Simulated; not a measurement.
# PN (built on the sites of a database entry of SbAs), mode at Γ of 544.9i cm⁻¹, pattern of space group no. 107: energy from the parent against largest atomic shift, fitted and tested on a withheld row

System: PN (built on the sites of a database entry of SbAs), mode at Γ of 544.9i cm⁻¹, pattern of space group no. 107, 1 P and 1 N in the cell. Cell as run: a = 3.046, b = 3.046, c = 3.046 Å, angles 60.0, 60.0, 60.0°, 2 atoms. From the study “PN (built on the sites of a database entry of SbAs): following an unstable mode”.

Method: DFT PBEsol, scalar-relativistic, plane waves, PAW. Settings shared by all rows: cutoff 420 eV. Each path keeps the symmetry of its pattern, so a lower phase may lie along a pattern not tried. The starting cell was built on a prototype and not taken from a measurement, so the phase need not exist.

Results; the value marked ? is withheld:

```tsv
largest atomic shift (Å)	energy from the parent (meV/atom)
0	0
0.04	-9
0.08	-33
0.14	-87
0.22	?
0.32	-201
0.45	4
0.6	1517
```

Choose a law, fit it, and give the withheld energy from the parent (largest atomic shift = 0.22 Å).

**Law.** Measured from the parent, where it is zero, the energy is expanded in even powers of the amplitude, as for a mode whose two signs are alike. In symbols, E = c2 u² + c4 u⁴ + c6 u⁶, with energy from the parent in meV/atom.

**Fit.** Least squares on 6 rows gives c2 = -3774.77, c4 = 14524 and c6 = 21286.4.

```tsv
largest atomic shift (Å)	computed	fit	computed − fit
0.04	-9	-6.0	-3.0
0.08	-33	-23.6	-9.4
0.14	-87	-68.2	-18.8
0.32	-201	-211.4	10.4
0.45	4	7.9	-3.9
0.6	1517	1516.5	0.5
```

The quadratic term is negative, so the parent is unstable along this mode; the fit's minimum lies at u = 0.325 Å, 212 meV/atom down.

**Prediction.** At largest atomic shift = 0.22 Å the law predicts -146.3 meV/atom. The computed value is -161 meV/atom, 14.7 below the prediction. The row lies between fitted rows, so this is an interpolation. The miss is 1.5 times the rms residual of the fit, 9.8.

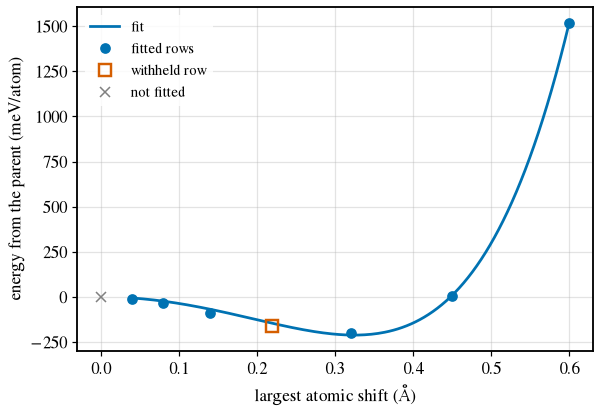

The rows, the fitted law and the withheld row.

Wall times in the study that this comes from, which may hold more runs than are used here (PBEsol, PN, 2 atoms, cutoff 420 eV), all on 4 threads of Arm Neoverse V1, shared host:

| run | k-mesh | q-mesh | runs | wall time |
| --- | --- | --- | --- | --- |
| SCF | 9×9×9 | – | 1 | 0.51 s |
| cell relaxation | 9×9×9 | – | 1 | 2.4 s |
| cell relaxation | 12×12×12 | – | 3 | 1.9 to 5.5 s each |
| DFPT phonons | 12×12×12 | – | 1 | 8.8 s |
| DFPT phonons | 12×12×12 | 4×4×4 | 1 | 3.6 min |
| SCF | 12×12×12 | – | 8 | 0.82 to 3.6 s each |

[Logs are printed without paths, hosts, clocks, repeated set-up lines and the standing remarks that a program may print on its own settings, such as how far it seeks lower states.]

[Hosts, paths, dates, database ids (printed as entryN), source tags and the programs' standing remarks are cut or masked in the printed files.]
